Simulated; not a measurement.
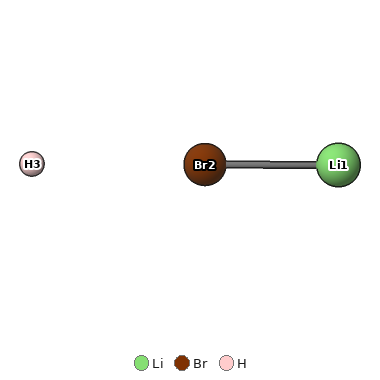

The system is Li + BrH, spin multiplicity 2; the picture shows the reference structure. First axis: distance Li1–Br2. Second axis: distance Br2–H3. Nothing is relaxed (the angle Li1–Br2–H3 is fixed at 180 degrees). The scan uses a 17 × 17 grid. Points are written as (first, second). Energies: kcal/mol, counted from Li far from the relaxed BrH (each part in its own basis). Computed with an electronic-structure code, UKS PBE0-D4/def2-SVPD.

Its coordinates:

```yaml
atoms:
  - { symbol: Li, position_ang: [-2.1660, 0.0000, 0.0000] }
  - { symbol: Br, position_ang: [0.0000, 0.0000, 0.0000] }
  - { symbol: H, position_ang: [2.8080, 0.0000, 0.0000] }
```

Range: distance Li1–Br2 from 1.984 to 3.584 Å; distance Br2–H3 from 1.208 to 2.808 Å.

Q: Predict the map.

A: The lowest grid point is at (2.166 Å, 2.808 Å), −9.3 kcal/mol from Li far from the relaxed BrH (each part in its own basis). It lies in a valley that leaves the map towards separated partners. Some other grid points that lie below all their computed neighbours, which need not make them true minima: (3.329 Å, 1.472 Å) (8.0 kcal/mol higher). The highest grid point, (1.984 Å, 1.208 Å), lies 56.5 kcal/mol above the lowest. On the interpolated surface the lowest path from the side where the first distance is long, about (3.54 Å, 1.43 Å), to the side where the second distance is long, about (2.19 Å, 2.81 Å), has its top at about (2.48 Å, 1.64 Å), about 3.5 kcal/mol above the start and 11 kcal/mol above the end.

```csv
"distance Br2–H3 ↓, distance Li1–Br2 →",2.028,2.166,2.337,2.530,2.741,2.967,3.205,3.455
2.808,−6.6,−9.3,−7.8,−2.8,4.4,12.5,20.6,28.9
2.553,−5.8,−8.6,−7.2,−2.3,4.7,12.7,20.6,28.6
2.309,−4.2,−7.1,−6.0,−1.4,5.4,12.9,20.4,27.9
2.076,−1.3,−4.5,−3.9,0.1,6.1,12.7,18.9,24.8
1.858,3.8,−0.2,−0.6,2.0,6.0,10.1,13.7,17.1
1.655,11.0,5.3,2.5,2.0,2.9,4.0,4.9,6.1
1.472,16.9,9.6,4.6,1.8,0.4,−0.5,−1.2,−1.3
1.315,26.5,18.9,13.3,9.7,7.4,5.7,4.3,3.7
1.208,44.1,36.6,31.0,27.3,24.8,23.0,21.4,20.5
```

The table holds every second grid line.

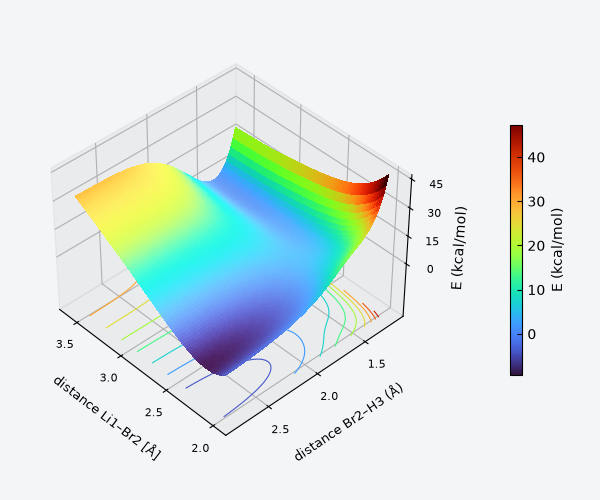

The picture shows a relief with its contours projected below. Between grid points the surface is interpolated.

The whole map (289 points run) took 11 min on 1 thread of Intel(R) Xeon(R) 6975P-C (Granite Rapids), with other jobs on the host.
